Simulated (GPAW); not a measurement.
# Sb chain with one P atom in line: current against bias, fitted and tested on a withheld row

System: Sb chain with one P atom in line, 8 Sb and 1 P in the cell. Cell as run: a = 9.000, b = 9.000, c = 24.015 Å, angles 90.0, 90.0, 90.0°, 9 atoms. From the study “The basis that the transmission of a Sb chain with one P atom in line needs”.

Method: GPAW LCAO, PAW setups; Landauer transmission from Green's functions with principal layers (ASE), zero bias; GPAW LCAO, PAW setups; Landauer transmission from Green's functions with principal layers (ASE), zero bias (GPAW 26.7.0). Settings shared by all rows: DZP basis, PBE, grid spacing 0.2 Å, smearing width 0.1 eV, energies (-3, 3, 0.075) eV, broadening 0.0001 eV, 1×1×3 SCF mesh, 20 k-points along the leads, period 5.5 Å, temperature 300 K. The geometry was built from estimated bond lengths and not relaxed, so the numbers describe this model structure. The run had no spin polarisation, so a magnetic state, which chains and small molecules with open shells often have, wasn't tested. Spin-orbit coupling is left out, which matters for the heavy atoms here. The currents use the zero-bias T(E) throughout, which holds only while the bias is small against the distance to the nearest feature.

Current through one cell, from the zero-bias transmission. not self-consistent under bias; the bias window is split evenly.

The table, with one value held back:

```csv
bias (V),current (μA)
0.1,22.5
0.2,44.9
0.5,112.2
1,?
1.5,334.8
2,443.3
```

What current should the row at bias = 1 V hold? Fit a suitable law to the other rows.

**Law.** With a transmission fixed at zero bias and a window split evenly, the current is odd in the bias: the first term is the conductance and the next ones follow the change of the transmission across the window. In symbols, I = c1 V + c3 V³ + c5 V⁵, with current in μA.

**Fit.** Least squares on 5 rows gives c1 = 224.531, c3 = -0.42679 and c5 = -0.073372.

```csv
bias (V),computed,fit,computed − fit
0.1,22.5,22.45,0.05
0.2,44.9,44.90,0.00
0.5,112.2,112.21,-0.01
1.5,334.8,334.80,0.00
2,443.3,443.30,0.00
```

In this fit the linear term is a conductance of 2.9 G₀ (G₀ = 77.48 μS).

**Prediction.** At bias = 1 V the law predicts 224.03 μA. The computed value is 224.0 μA, within one unit of its last digit of the prediction. The row lies between fitted rows, so this is an interpolation. The miss is of the size of the rounding of the printed values.

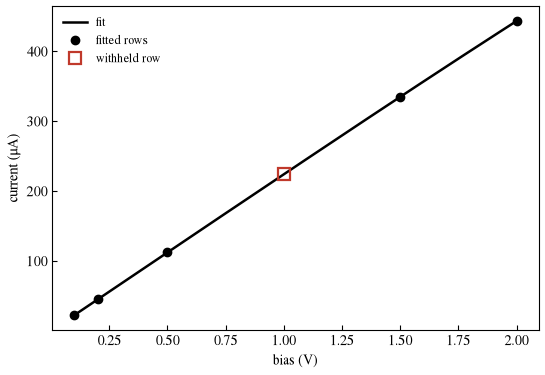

The rows, the fitted law and the withheld row.

Measured cost: 25 s on 1 thread of Arm Neoverse V1, shared host (GPAW, transmission, PBE, LCAO, Sb8P, 9 atoms, k-mesh 1×1×3, basis dzp, transverse mesh 1×1).

[Logs are printed without paths, hosts, clocks, repeated set-up lines and the standing remarks that a program may print on its own settings, such as how far it seeks lower states.]

[Hosts, paths, dates, database ids (printed as entryN), source tags and the programs' standing remarks are cut or masked in the printed files.]
